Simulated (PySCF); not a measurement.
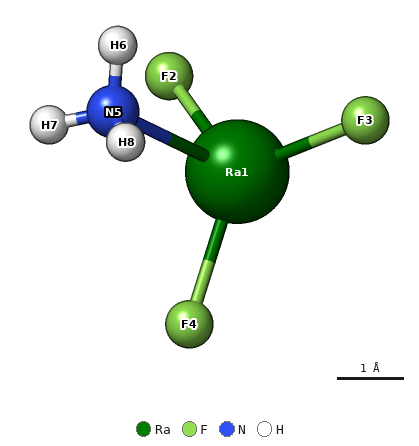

Figure 1. The input geometry of the first run (ball-and-stick view, seen at a tilt; atoms are numbered from 1 in the order of the input). Sticks mark near contacts.

## What a change does: single-point calculation on RaNH3F3

System: RaNH3F3 (Ra(F)3(NH3)-), charge −1.
Method of the first run: RKS PBE0, Ra CRENBL with ECP78, F def2-SVP, N def2-SVP, H def2-SVP; non-relativistic Hamiltonian with a scalar-relativistic core potential; density fitting (PySCF 2.14.0).

Text and figures count atoms from 1; the logs count them from 0 in places.

**Input, the first run**
```python
mol = gto.M(atom='''
Ra     0.08991    -0.08991     0.08991
F      1.13917     1.84271     1.13917
F     -1.84271    -1.13917     1.13917
F      1.13917    -1.13917    -1.84271
N     -1.64139     1.64139    -1.64139
H     -2.24359     2.24359    -1.08286
H     -1.08286     2.24359    -2.24359
H     -2.24359     1.08286    -2.24359''',
    basis={'Ra': 'CRENBL', 'F': 'def2-SVP', 'N': 'def2-SVP', 'H': 'def2-SVP'},
    ecp={'Ra': 'CRENBL'},
    charge=-1, spin=0)
mf = dft.RKS(mol, xc='PBE0')
mf.grids.atom_grid = (50, 194)  # f atoms: at least (60, 302), unpruned
mf = mf.density_fit()  # Ra AutoAux, F def2-universal-JKFIT, N def2-universal-JKFIT, H def2-universal-JKFIT
mf.conv_tol = 1e-08; mf.max_cycle = 55
mf.kernel(dm0)
```

The script is an equivalent of the set-up of the self-consistent field. The run itself was carried out by a driver, which started from the orbitals of the step before it where there was one and computed the further properties.

Command:
```bash
OMP_NUM_THREADS=2 python <driver script>
```

Hardware: 2 threads of Arm Neoverse V1, 24 GiB of memory available, shared host.

**Output (the first run)**
```
init E= -394.31539245638
  HOMO = 0.0429761301221524  LUMO = 0.104436309110433  gap/eV = 1.67242
cycle= 1 E= -377.99433413433  delta_E= 16.3  |g|= 3.04  |ddm|= 14.5
  HOMO = -0.266492540545417  LUMO = -0.0493194017164775  gap/eV = 5.90958
cycle= 2 E= -377.231900757479  delta_E= 0.762  |g|= 3.74  |ddm|=   15
  HOMO = -0.112435994092548  LUMO = 0.0667462331672724  gap/eV = 4.87580
cycle= 3 E= -379.754288142619  delta_E= -2.52  |g|= 0.231  |ddm|= 3.75
  HOMO = -0.0881345812531672  LUMO = 0.0922295532670567  gap/eV = 4.90796
cycle= 4 E= -379.765646536211  delta_E= -0.0114  |g|= 0.0849  |ddm|= 1.13
  HOMO = -0.0918540631116654  LUMO = 0.0945296978611125  gap/eV = 5.07176
cycle= 5 E= -379.766878156376  delta_E= -0.00123  |g|= 0.0345  |ddm|= 0.162
  HOMO = -0.0900727925072981  LUMO = 0.0936820248768981  gap/eV = 5.00022
cycle= 6 E= -379.767128431575  delta_E= -0.00025  |g|= 0.0031  |ddm|= 0.0573
  HOMO = -0.0906561030733914  LUMO = 0.0935921573602023  gap/eV = 5.01365
cycle= 7 E= -379.767130253007  delta_E= -1.82e-06  |g|= 0.0004  |ddm|= 0.00827
  HOMO = -0.0906435805534982  LUMO = 0.0935592003832255  gap/eV = 5.01241
cycle= 8 E= -379.767130295184  delta_E= -4.22e-08  |g|= 0.000118  |ddm|= 0.000995
  HOMO = -0.0906363358294937  LUMO = 0.0935579134316491  gap/eV = 5.01218
cycle= 9 E= -379.767130299309  delta_E= -4.13e-09  |g|= 7.9e-06  |ddm|= 0.000242
  HOMO = -0.0906370316213044  LUMO = 0.0935589536969701  gap/eV = 5.01223
Extra cycle  E= -379.767130299325  delta_E= -1.56e-11  |g|= 7.95e-06  |ddm|= 3.3e-05
converged SCF energy = -379.767130299325
```

The input of the second run differs as follows (lines with − go, lines with + come):
```diff
-Ra     0.08991    -0.08991     0.08991
-F      1.13917     1.84271     1.13917
-F     -1.84271    -1.13917     1.13917
-F      1.13917    -1.13917    -1.84271
-N     -1.64139     1.64139    -1.64139
-H     -2.24359     2.24359    -1.08286
-H     -1.08286     2.24359    -2.24359
-H     -2.24359     1.08286    -2.24359''',
+Ra     0.00000     0.00000     0.00000
+F      1.39520     1.39520     1.39520
+F     -1.39520    -1.39520     1.39520
+F      1.39520    -1.39520    -1.39520
+N     -1.66850     1.66850    -1.66850
+H     -2.28170     2.28170    -1.13150
+H     -1.13150     2.28170    -2.28170
+H     -2.28170     1.13150    -2.28170''',
```

Predict how the results change.

With the same method and basis, the second run lies 4.5 kcal/mol higher. The LUMO goes from 2.55 to 2.06 eV. The SCF takes 8 iterations against 9.

**Output (the second run)**
```
init E= -394.351432552927
  HOMO = 0.0298965013063948  LUMO = 0.129274269639566  gap/eV = 2.70421
cycle= 1 E= -378.298564141256  delta_E= 16.1  |g|= 2.87  |ddm|= 13.5
  HOMO = -0.267267733938434  LUMO = 0.0155247054610328  gap/eV = 7.69517
cycle= 2 E= -377.601622196493  delta_E= 0.697  |g|= 3.49  |ddm|= 13.8
  HOMO = -0.102919947730647  LUMO = 0.0677295624049314  gap/eV = 4.64361
cycle= 3 E= -379.753274853231  delta_E= -2.15  |g|= 0.165  |ddm|= 3.83
  HOMO = -0.0866055909984608  LUMO = 0.0739380889385153  gap/eV = 4.36862
cycle= 4 E= -379.758882185184  delta_E= -0.00561  |g|= 0.0734  |ddm|= 0.87
  HOMO = -0.0896921788447061  LUMO = 0.0764577142259952  gap/eV = 4.52117
cycle= 5 E= -379.759857067899  delta_E= -0.000975  |g|= 0.0267  |ddm|= 0.149
  HOMO = -0.088482220526862  LUMO = 0.0759220491981267  gap/eV = 4.47367
cycle= 6 E= -379.760009305427  delta_E= -0.000152  |g|= 0.00243  |ddm|= 0.048
  HOMO = -0.0889858918585423  LUMO = 0.0758817656639259  gap/eV = 4.48628
cycle= 7 E= -379.760010334556  delta_E= -1.03e-06  |g|= 0.000194  |ddm|= 0.00537
  HOMO = -0.0889754616832332  LUMO = 0.075876766022354  gap/eV = 4.48586
cycle= 8 E= -379.760010341793  delta_E= -7.24e-09  |g|= 7.25e-05  |ddm|= 0.000566
  HOMO = -0.0889627770797197  LUMO = 0.0758729645761385  gap/eV = 4.48541
Extra cycle  E= -379.760010341927  delta_E= -1.34e-10  |g|= 7.55e-05  |ddm|= 0.000416
converged SCF energy = -379.760010341927
```

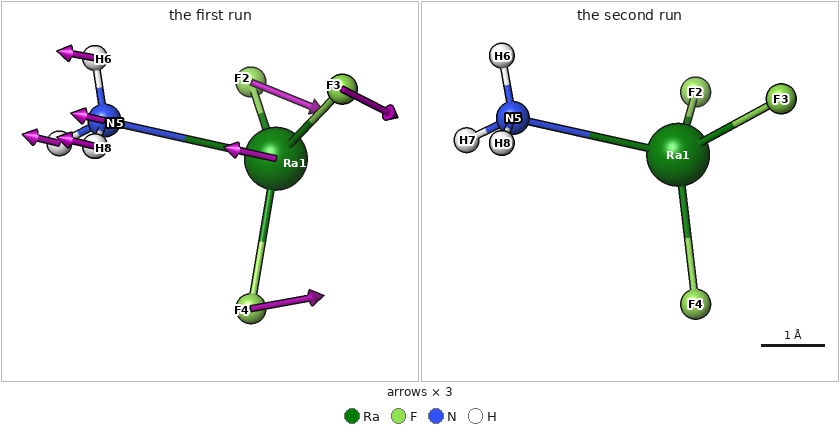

Figure 2. The two input geometries at one scale (ball-and-stick view, seen at an oblique angle). The pink arrows on the first give the shifts of the atoms after the best rigid fit, magnified 3 times. The largest moves after the best rigid fit, 0.43 Å, are those of F2, F3 and F4. Largest moves by element: F 0.43 Å, Ra 0.31 Å, H 0.23 Å, N 0.20 Å. Among the contacts that change: Ra1–N5 2.999 → 2.890 Å, Ra1–F2 2.437 → 2.417 Å.

**The two runs side by side**

```tsv
quantity	the first run	the second run
outcome	converged	converged
total energy (hartree)	−379.767130	−379.760010
HOMO (eV)	−2.47	−2.42
LUMO (eV)	2.55	2.06
SCF iterations	9	8
basis functions	111	111
wall time (shared host)	1.7 s	2.4 s
```
